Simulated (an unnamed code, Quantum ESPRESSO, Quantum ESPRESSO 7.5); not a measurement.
# honeycomb BP, 1 layer in a field-effect set-up

Wanted: induced charge and band edges of honeycomb BP, 1 layer beside a charged plate.

Calculated with Quantum ESPRESSO 7.5; plane-wave DFT, LDA, GBRV ultrasoft pseudopotentials (geometry by the unnamed code with PAW datasets; geometry under PBE).

## Step 1: The structure

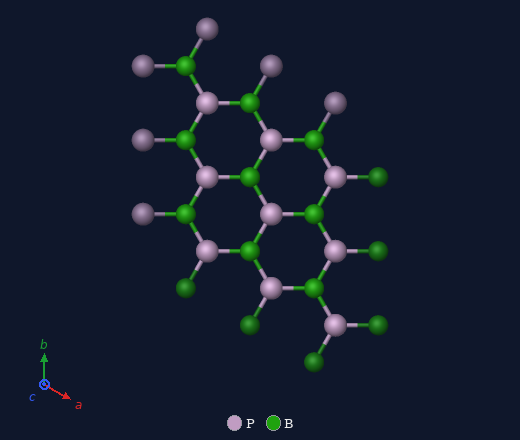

The starting structure, seen from above (phosphorus pink, boron green). 3×3×1 cells are drawn. Some periodic images of atoms are drawn too.

The cell holds 2 atoms: 1 P and 1 B. Cell: a = 3.210 Å, b = 3.210 Å, c = 22.000 Å, α = 90.0°, β = 90.0°, γ = 120.0°. It derives from BP. Vacuum lies along c.

This sheet is a model structure: its symmetry is held, and its stability is not tested here.

## Step 2: Relaxation with the unnamed code

A relaxation in the unnamed code fixes the structure of this slab for the runs on it.

input.yaml

```yaml
crystal:
  lattice:
    - [3.21, 0.0, 0.0]
    - [-1.605, 2.7799415461, 0.0]
    - [0.0, 0.0, 22.0]
  atoms:
    - { symbol: P, position: [0.6666666667, 0.3333333333, 0.5] }
    - { symbol: B, position: [0.3333333333, 0.6666666667, 0.5] }
kpoints:
  mp_grid: { grid: [12, 12, 1] }
hamiltonian:
  xc: pbe
scf:
  occupations: { method: fermi_dirac, width: 0.05 }
  convergence: { dr2_threshold: 1.0e-08 }
efield:
  axis: 3
  dipole_correction: true
  ramp_position: 0.97
  ramp_width: 0.04
relax:
  f_tol: 0.01
  cell: { fix: [c, alpha, beta] }
output:
  write_potential: true
  write_density: true
  volumetric_format: npy
```

On the command line:

```sh
$ dft run input.yaml --threads 2 --pin off --max-ram 4096MiB --backend cpu --events-out ev --progress --plain --runs-dir out
```

Numbers of over 12 decimals in the logs are rounded to 6 here.

The program printed:

```text
Warning: relax.cell: scf.convergence.dr2_threshold = 1e-8 eV is looser than the 2e-10 eV advised for a relaxation that steers and ends on the stress (1e-10 eV for each atom of the cell: 2). What an SCF threshold leaves in a stress goes as its square root, and in the free energy as the threshold itself, and one threshold admits the most on a small cell: [figures from the program's tests cut] Set scf.convergence.dr2_threshold to 2e-10 eV or tighter. The threshold is an SCF's pass mark: one that does not reach it within its budget of iterations ends unconverged, or closes short of it on a stop that the run arms, and scf.convergence.dr2_threshold's page says what that costs each kind of run
Engine: dft, aarch64-unknown-linux-gnu
Pseudopotentials: kind: paw
Pseudopotential: P, paw, valence charge 5, recommended cutoff 420 eV (normal), P.paw
Pseudopotential: B, paw, valence charge 3, recommended cutoff 420 eV (normal), B.paw
Functional definition: PBE
  parameter kappa = 0.804
  parameter beta = 0.066725
  exchange = pbe_x(kappa = kappa, mu = beta*pi^2/3)
  correlation = pbe_c(beta = beta)
Crystal: 2 atoms, lattice volume = 196.319 Å³
Basis set: ecut = 420 eV, 3925 PW (Γ), exchange–correlation on 48×48×300 points (8 copies of the dense FFT grid, shifted against one another)
Bands: 8, of which v1, the nominal top of the filled ones, is band 4 counted from 1 (3 counted from 0)
Symmetry: 6 space group operations
k-points: 19 of 144 (time reversal used)
Non-local potential: P, projectors of the file, l = 0: 2, l = 1: 2, l = 2: 2
Non-local potential: B, projectors of the file, l = 0: 2, l = 1: 2, l = 2: 1
PAW form: soft (Blöchl's): semilocal exchange-correlation on the pseudo side does not see the compensation charge
PAW one-centre angular grid: P, 110 points (default); XC on 64 Gauss nodes
PAW one-centre angular grid: B, 110 points (default); XC on 64 Gauss nodes
Initial density: superposition of atomic densities (neutral atoms: chi_scale 0, normalization atom), corrected by the library's trained network
Initial wavefunctions: pseudopotential atomic-orbital guess
Functional: x = pbe(κ = 0.804, μ = 0.219515), c = pbe(β = 0.066725)
SCF iter   1: F=—  HF=-911.682402 eV  |F-HF|=—  |Δ(HF+E_count)|=         —  Δρ=8.93e-4  dr2=1.74e-3  ethr=1.77e-3  p=-0.000 e·Å  D=-1.84e-6 V/Å  ΔV_dip=0.00 eV  dr2_dipole=3.75e-9  V_vac-E_F(+/−)=4.62/4.62 eV  ⟨swp⟩=8.1  Hψ=1669  notcnv=0
efield: sawtooth ramp at fractional position 0.9700 (set: `efield.ramp_position`, or a place that a band, a saddle search or an elastic batch's reference lends), width 0.0400; the density the first Hamiltonian is built on has a dipole p = -0.000 e·Å; the dipole correction subtracts the counter field D = -1.84e-6 V/Å, which shifts the + side's vacuum level by +0.00 eV against the − side's; the planar-averaged density in the ramp window peaks in size at 1.5e-6 e/Å³
preconditioner: auto → none  [insulator: Δε(μ)=0.861 eV  Ē_g=11.221 eV  σ=0.050 eV  W_gap=1.00  n_scr=10 (ndim 8)  ℏωp=7.5 eV  f_vac=0.770  D(μ)=0.00/eV (n_scr^D=0)  ε∞_Penn≈1.4]
SCF iter   2: F=—  HF=-911.683235 eV  |F-HF|=—  |Δ(HF+E_count)|=   8.32e-4  Δρ=3.24e-4  dr2=1.81e-4  ethr=2.18e-5  p=0.000 e·Å  D=3.97e-5 V/Å  ΔV_dip=-0.00 eV  dr2_dipole=1.85e-8  V_vac-E_F(+/−)=4.64/4.64 eV  ⟨swp⟩=2.3  Hψ=435  notcnv=0
SCF iter   3: F=—  HF=-911.683576 eV  |F-HF|=—  |Δ(HF+E_count)|=   3.41e-4  Δρ=1.36e-4  dr2=2.80e-5  ethr=2.27e-6  p=-0.000 e·Å  D=-8.15e-5 V/Å  ΔV_dip=0.00 eV  dr2_dipole=5.54e-8  V_vac-E_F(+/−)=4.66/4.66 eV  ⟨swp⟩=2.5  Hψ=278  notcnv=0
SCF iter   4: F=—  HF=-911.683653 eV  |F-HF|=—  |Δ(HF+E_count)|=   7.76e-5  Δρ=2.14e-5  dr2=2.95e-6  ethr=3.50e-7  p=0.000 e·Å  D=1.91e-4 V/Å  ΔV_dip=-0.00 eV  dr2_dipole=3.17e-7  V_vac-E_F(+/−)=4.67/4.67 eV  ⟨swp⟩=2.4  Hψ=281  notcnv=0
SCF iter   5: F=—  HF=-911.683643 eV  |F-HF|=—  |Δ(HF+E_count)|=   1.06e-5  Δρ=1.15e-5  dr2=1.19e-6  ethr=3.69e-8  p=-0.000 e·Å  D=-1.31e-4 V/Å  ΔV_dip=0.00 eV  dr2_dipole=1.51e-7  V_vac-E_F(+/−)=4.67/4.67 eV  ⟨swp⟩=2.5  Hψ=214  notcnv=0
SCF iter   6: F=—  HF=-911.683643 eV  |F-HF|=—  |Δ(HF+E_count)|=   1.41e-7  Δρ=3.99e-6  dr2=1.00e-7  ethr=1.49e-8  p=-0.000 e·Å  D=-3.61e-5 V/Å  ΔV_dip=0.00 eV  dr2_dipole=1.18e-8  V_vac-E_F(+/−)=4.67/4.67 eV  ⟨swp⟩=1.9  Hψ=182  notcnv=0
SCF iter   7: F=-911.683643 eV  HF=-911.683643 eV  |F-HF|=1.37e-8  |Δ(HF+E_count)|=   1.89e-8  Δρ=9.21e-7  dr2=3.14e-9  ethr=1.25e-10  p=-0.000 e·Å  D=-6.09e-6 V/Å  ΔV_dip=0.00 eV  dr2_dipole=2.76e-10  V_vac-E_F(+/−)=4.67/4.67 eV  ⟨swp⟩=9.1  Hψ=1025  notcnv=0
SCF 1 converged in 7 iterations: F = -911.683643 eV  dr2 = 3.14e-9
  greatest PAW one-centre occupation: 0.776 electrons in one spin orbital (limit 2), on the P atom at site 0 (counted from 0), in its partial waves of l = 0
relax step   1: F+E_penalty+E_count = -911.68364274 eV  Δ(F+E_penalty+E_count) = +0.000e0 eV  max|allowed force component| = 9.388e-6 eV/Å  Δτ_max = 0.0000 Å  P = +0.071 GPa  Ω = 196.319 Å³  fix = [c, alpha, beta]  reactions: c +0.000 GPa  (7 SCF iters, accepted)
Crystal: 2 atoms, lattice volume = 196.551 Å³
Initial density: handed on by an earlier stage of this run
Initial wavefunctions: those handed on with the density
iter 1 solved again at ethr=4.24e-7 eV; its pass at ethr=3.10e-3 eV (dr2=3.39e-5 eV) is discarded
SCF iter   1: F=—  HF=-911.683761 eV  |F-HF|=—  |Δ(HF+E_count)|=         —  Δρ=1.07e-4  dr2=3.52e-5  ethr=4.24e-7  p=-0.000 e·Å  D=-6.09e-6 V/Å  ΔV_dip=0.00 eV  dr2_dipole=2.87e-10  V_vac-E_F(+/−)=4.67/4.67 eV  ⟨swp⟩=2.4  Hψ=1335  notcnv=0
efield: sawtooth ramp at fractional position 0.9700 (set: `efield.ramp_position`, or a place that a band, a saddle search or an elastic batch's reference lends), width 0.0400; the density the first Hamiltonian is built on has a dipole p = -0.000 e·Å; the dipole correction subtracts the counter field D = -6.09e-6 V/Å, which shifts the + side's vacuum level by +0.00 eV against the − side's; the planar-averaged density in the ramp window peaks in size at 1.1e-7 e/Å³
preconditioner: auto → none  [insulator: Δε(μ)=0.899 eV  Ē_g=11.226 eV  σ=0.050 eV  W_gap=1.00  n_scr=10 (ndim 8)  ℏωp=7.5 eV  f_vac=0.775  D(μ)=0.00/eV (n_scr^D=0)  ε∞_Penn≈1.4]
SCF iter   2: F=—  HF=-911.683746 eV  |F-HF|=—  |Δ(HF+E_count)|=   1.48e-5  Δρ=3.08e-5  dr2=2.27e-6  ethr=4.24e-7  p=0.000 e·Å  D=5.39e-6 V/Å  ΔV_dip=-0.00 eV  dr2_dipole=2.56e-10  V_vac-E_F(+/−)=4.67/4.67 eV  ⟨swp⟩=2.2  Hψ=215  notcnv=0
[...]
SCF iter   2: F=—  HF=-911.683767 eV  |F-HF|=—  |Δ(HF+E_count)|=   1.67e-5  Δρ=3.40e-5  dr2=2.79e-6  ethr=5.15e-7  p=0.000 e·Å  D=9.74e-7 V/Å  ΔV_dip=-0.00 eV  dr2_dipole=6.98e-12  V_vac-E_F(+/−)=4.67/4.67 eV  ⟨swp⟩=2.1  Hψ=213  notcnv=0
SCF iter   3: F=—  HF=-911.683756 eV  |F-HF|=—  |Δ(HF+E_count)|=   1.12e-5  Δρ=1.04e-5  dr2=1.81e-7  ethr=3.48e-8  p=-0.000 e·Å  D=-6.46e-7 V/Å  ΔV_dip=0.00 eV  dr2_dipole=4.54e-12  V_vac-E_F(+/−)=4.67/4.67 eV  ⟨swp⟩=2.3  Hψ=223  notcnv=0
SCF iter   4: F=—  HF=-911.683756 eV  |F-HF|=—  |Δ(HF+E_count)|=   2.53e-8  Δρ=3.71e-6  dr2=1.82e-8  ethr=2.26e-9  p=0.000 e·Å  D=1.25e-6 V/Å  ΔV_dip=-0.00 eV  dr2_dipole=1.14e-11  V_vac-E_F(+/−)=4.68/4.68 eV  ⟨swp⟩=2.7  Hψ=228  notcnv=0
SCF iter   5: F=-911.683756 eV  HF=-911.683756 eV  |F-HF|=2.03e-9  |Δ(HF+E_count)|=   1.65e-9  Δρ=7.12e-7  dr2=2.46e-9  ethr=1.25e-10  p=-0.000 e·Å  D=-5.20e-6 V/Å  ΔV_dip=0.00 eV  dr2_dipole=2.43e-10  V_vac-E_F(+/−)=4.68/4.68 eV  ⟨swp⟩=9.1  Hψ=816  notcnv=0
SCF 3 converged in 5 iterations: F = -911.683756 eV  dr2 = 2.46e-9
relax step   3: F+E_penalty+E_count = -911.68375566 eV  Δ(F+E_penalty+E_count) = -1.936e-5 eV  max|allowed force component| = 1.161e-5 eV/Å  Δτ_max = 0.0000 Å  P = +0.000 GPa  Ω = 196.807 Å³  energy of the carried Pulay correction = -4.809e-5 eV  fix = [c, alpha, beta]  reactions: c -0.000 GPa  (5 SCF iters, accepted)
Initial wavefunctions: pseudopotential atomic-orbital guess (no wavefunctions were taken with the density)
iter 1 solved again at ethr=1.74e-6 eV; its pass at ethr=3.10e-3 eV (dr2=1.39e-4 eV) is discarded
SCF iter   1: F=—  HF=-911.683817 eV  |F-HF|=—  |Δ(HF+E_count)|=         —  Δρ=2.75e-6  dr2=5.14e-9  ethr=1.74e-6  p=-0.000 e·Å  D=-5.20e-6 V/Å  ΔV_dip=0.00 eV  dr2_dipole=2.63e-10  V_vac-E_F(+/−)=4.68/4.68 eV  ⟨swp⟩=3.3  Hψ=2165  notcnv=0
efield: sawtooth ramp at fractional position 0.9700 (set: `efield.ramp_position`, or a place that a band, a saddle search or an elastic batch's reference lends), width 0.0400; the density the first Hamiltonian is built on has a dipole p = -0.000 e·Å; the dipole correction subtracts the counter field D = -5.20e-6 V/Å, which shifts the + side's vacuum level by +0.00 eV against the − side's; the planar-averaged density in the ramp window peaks in size at 1.1e-7 e/Å³
eigensolver tolerance schedule: the retry pair's looser diagonalisation over-reported the residual by 27050.39 of it (diagonalisation noise at an unbounded share of the residual, at the tolerance the schedule requests for it); recorded, not acted on — ethr = c·dr2/N_el stays at c = 1.0e-1
preconditioner: auto → none  [insulator: Δε(μ)=0.897 eV  Ē_g=11.222 eV  σ=0.050 eV  W_gap=1.00  n_scr=10 (ndim 8)  ℏωp=7.5 eV  f_vac=0.775  D(μ)=0.00/eV (n_scr^D=0)  ε∞_Penn≈1.4]
SCF iter   2: F=—  HF=-911.683808 eV  |F-HF|=—  |Δ(HF+E_count)|=   9.22e-6  Δρ=1.62e-6  dr2=4.21e-9  ethr=6.42e-11  p=0.000 e·Å  D=5.80e-6 V/Å  ΔV_dip=-0.00 eV  dr2_dipole=3.14e-10  V_vac-E_F(+/−)=4.68/4.68 eV  ⟨swp⟩=15.5  Hψ=1442  notcnv=0
iter 3 met the thresholds in force, and the SCF goes on: an eigenvalue changes by 28.09 meV, over its tolerance of 3.16 meV (output.eigenvalues, Limitations)
SCF iter   3: F=-911.683808 eV  HF=-911.683808 eV  |F-HF|=4.75e-7  |Δ(HF+E_count)|=   1.44e-7  Δρ=1.19e-6  dr2=5.63e-10  ethr=5.27e-11  p=-0.000 e·Å  D=-8.38e-7 V/Å  ΔV_dip=0.00 eV  dr2_dipole=4.75e-12  V_vac-E_F(+/−)=4.68/4.68 eV  ⟨swp⟩=7.2  Hψ=884  notcnv=0
iter 4 met the thresholds in force, and the SCF goes on: an eigenvalue changes by 12.32 meV, over its tolerance of 3.16 meV (output.eigenvalues, Limitations)
SCF iter   4: F=-911.683808 eV  HF=-911.683808 eV  |F-HF|=1.25e-7  |Δ(HF+E_count)|=   3.51e-7  Δρ=4.78e-7  dr2=1.88e-10  ethr=7.03e-12  p=0.000 e·Å  D=1.15e-6 V/Å  ΔV_dip=-0.00 eV  dr2_dipole=1.16e-11  V_vac-E_F(+/−)=4.68/4.68 eV  ⟨swp⟩=7.1  Hψ=967  notcnv=0
Mixer restart at iter 4: flushing history
SCF iter   5: F=-911.683808 eV  HF=-911.683808 eV  |F-HF|=8.93e-10  |Δ(HF+E_count)|=   1.25e-7  Δρ=2.98e-7  dr2=8.89e-10  ethr=2.34e-12  p=-0.000 e·Å  D=-3.47e-6 V/Å  ΔV_dip=0.00 eV  dr2_dipole=1.09e-10  V_vac-E_F(+/−)=4.68/4.68 eV  ⟨swp⟩=7.2  Hψ=1001  notcnv=0
SCF 4 converged in 5 iterations: F = -911.683808 eV  dr2 = 8.89e-10
relax step   4: F+E_penalty+E_count = -911.68380841 eV  Δ(F+E_penalty+E_count) = -5.275e-5 eV  max|allowed force component| = 8.245e-6 eV/Å  Δτ_max = 0.0000 Å  P = +0.001 GPa  Ω = 196.807 Å³  fix = [c, alpha, beta]  reactions: c +0.000 GPa  stress off target by 7.94e-4 GPa on what of the cell is left free  SCF on the basis re-selected at this cell (its energy is not comparable with the rows above)  (5 SCF iters)
basis re-selected at this cell: Δ(F+E_penalty+E_count) = -5.275e-5 eV, ΔP = +0.000 GPa vs the last step (what re-selecting the basis moved, of the pressure what is left beyond the Pulay correction that the steps carried, after the strain that the cell walked since its last selection, with what the two solves' SCF thresholds leave and, on support functions, any second-order correction that the steps lacked; it is no m [...]
SCF converged after 5 iterations
an eigenvalue changed by more than its tolerance at an iteration that met the thresholds in force, so the SCF went on 2 times, its first undamped step at iteration 4: the last check found none over its tolerance
Free energy (F): -911.683808 eV
Harris-Foulkes:  -911.683808 eV  (|F-HF|=8.93e-10)
Internal energy: -911.683805 eV  (E = F + TS)
E sigma→0 (E₀):  -911.683807 eV
Entropy (-TS):   -0.000004 eV (-0.002 meV/atom)
Fermi energy:    -2.997055 eV
Dipole field:    D = 0.000011 V/Å  (p = 0.000012 e·Å, saw-weighted, corrected)
Work function:   Φ+ = 4.6751 eV   Φ− = 4.6753 eV
Levels:          The Fermi level and band energies are counted from a zero that moves with the ramp; work functions are not
--- Per-component energies (eV) ---
  E_band       = -75.677862
  E_kinetic    = 118.413075
  E_local      = -2062.338866  (includes V_loc(G=0)·N_el)
  E_nonlocal   = 45.928941
  E_hartree    = 965.262794
  E_xc         = -92.986487
  E_vxc        = -97.888730  (∫ρ·V_xc dr)
  E_paw        = -648.085878  (= ΣΔE_a)
  E_vpaw       = -10.317855  (= ΣTr[D̂ρ^β])
  E_aug_tail   = 0.000000  (compensation charges beyond the density's cutoff)
  E_efield     = 0.000000  (sawtooth field / dipole correction)
  E_vefield    = -0.000019  (∫n·V_field dr)
  E_ewald      = 762.122616
  E_smearing   = -0.000004  (= −TS)
  E_closure    = -0.000000  (closes the sum)
  Σ components = -911.683808   (vs F -911.683808, Δ=0.00e0)
--- Forces (eV/Å), atoms counted from 1 ---
  atom   1  P     -0.00000000    -0.00000000    -0.00000711
  atom   2  B      0.00000000    -0.00000000    -0.00002360
  max |Σ_I F_I| component: 3.07e-5 eV/Å
--- Stress (GPa, compression-positive) ---
        0.000794      -0.000000       0.000000
       -0.000000       0.000794      -0.000000
        0.000000      -0.000000       0.000079
  P = ⅓ Tr σ = 0.0006 GPa (0.006 kbar)
--- Band table (eV; the first three rows and the last of 19) ---
  k-point 0: bands = ["-17.1228", "-7.5804", "-5.1073", "-5.1073", "0.3166", "1.2020", "1.2020", "1.4413"]
  k-point 1: bands = ["-17.0175", "-7.4660", "-5.6434", "-5.3109", "0.4333", "1.0155", "1.5732", "1.6297"]
  k-point 2: bands = ["-16.7044", "-7.1255", "-6.9049", "-5.7817", "0.4996", "0.9170", "1.9663", "2.3218"]
  k-point 18: bands = ["-13.7019", "-11.3551", "-9.7039", "-3.4456", "-2.5485", "2.9365", "3.8249", "4.9978"]
--- Relaxed structure (3 steps of the walk, 3 accepted, 1 SCFs on fresh bases) ---
  F+E_penalty+E_count = -911.68380841 eV   max|allowed force component| = 8.245e-6 eV/Å   (the final SCF, on the basis selected at the relaxed cell)
  cell:  # Å, volume = 196.8072 Å³
    - [3.213985, 0.0, 0]
    - [-1.606992, 2.783392, 0]
    - [0, 0, 22.0]
  atoms:
    - { symbol: P, position: [0.666667, 0.333333, 0.500000] }
    - { symbol: B, position: [0.333333, 0.666667, 0.500000] }
```

The job ended after 6.7 s (2 threads of Arm Neoverse V2, shared host; peak memory 0.41 GiB; 13 s of CPU time).

Relaxation path:

```csv
step,energy less that of the first step (eV),largest force component (eV/Å),pressure (GPa),volume (Å³)
1,0.0000,0.0000,0.07,196.32
2,-0.0001,0.0000,0.04,196.55
3,-0.0001,0.0000,0.00,196.81
4*,-0.0002,0.0000,0.00,196.81
```

Relaxation steps marked * repeat the geometry before them on a plane-wave basis chosen anew for their cell, so energy and pressure can jump there.

Forces are held to the 6 operations that the run works with; a distortion that breaks them can't arise in this run.

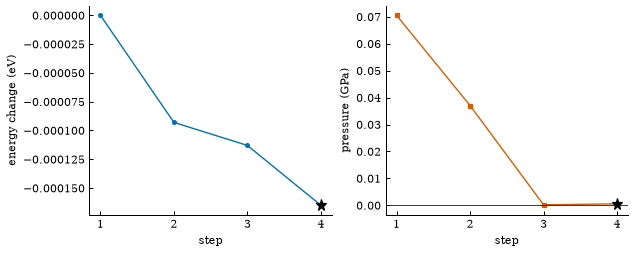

Energy and pressure along the relaxation. Stars mark steps on a basis chosen anew.

```csv
cell as run,before,after,change
a (Å),3.210,3.214,+0.1 %
b (Å),3.210,3.214,+0.1 %
```

The relaxed structure:

```
P B
1.0
     3.21398    0.00000    0.00000
    -1.60699    2.78339    0.00000
     0.00000    0.00000   22.00000
P B
1 1
Cartesian
  1.6070 0.9278 11.0000
  0.0000 1.8556 11.0000
```

Read from the output:

```
free energy                                                      : -911.6838 eV
Fermi energy                                                     : -2.997 eV
gap by band count                                                : 0.8971 eV
symmetry operations                                              : 6
dipole along the normal                                          : 1.17e-5 e·Å
vacuum level at the upper face over a Fermi level inside the gap : 4.675 eV
vacuum level at the lower face over a Fermi level inside the gap : 4.675 eV
```

(Part 1 of 7 ends here.)

[Logs are printed without paths, hosts, clocks, repeated set-up lines and the standing remarks that a program may print on its own settings, such as how far it seeks lower states.]

[Hosts, paths, dates, database ids (printed as entryN), source tags and the programs' standing remarks are cut or masked in the printed files.]

[Maps of the electrostatic potential energy from the unnamed code leave out the sawtooth potential of an applied field or a dipole correction, so their vacuum need not be flat; planar profiles and work functions include it.]
